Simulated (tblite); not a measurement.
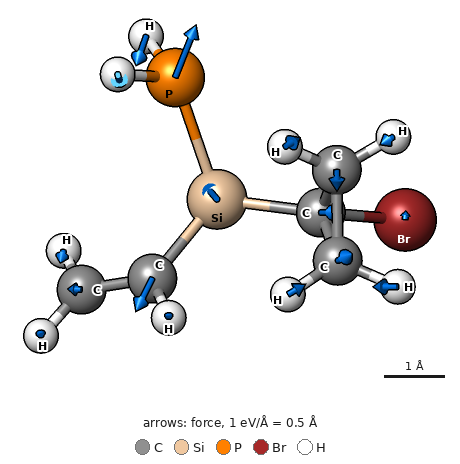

Starting geometry of C5H10BrPSi with the computed forces as blue arrows. The picture is a ball-and-stick view, seen at a tilt.

These are results of tblite 0.8.0, GFN2-xTB geometry optimisation, gas phase, not measurements. 

**Is this structure relaxed? If not, where do the atoms go?**

It isn't relaxed: the largest force vector, on the P atom, is 2.01 eV/Å. The final displacements have little in common with the starting forces (cosine between the two patterns 0.16). The energy falls by 111.5 kJ/mol in 168 geometry steps. The largest move after the best rigid fit is that of the Br atom, 1.98 Å. Largest moves by element: Br 1.98 Å, H 1.93 Å, C 0.98 Å, P 0.77 Å, Si 0.07 Å. Some distances before and after: C–Si 1.824 → 1.888 Å, H–P 1.444 → 1.379 Å, P–Si 2.196 → 2.247 Å, C–Si 1.852 → 1.897 Å. Among the angles between lasting bonds that change: H–P–H 111.2° → 92.4°, Si–P–H 112.2° → 93.8°, Si–P–H 113.6° → 95.4°. Among other motions, torsion angles change about C–Si by about 75°, C–Si by about 45°. Cost: 3.1 s on 1 thread of Arm Neoverse N1 (shared host).
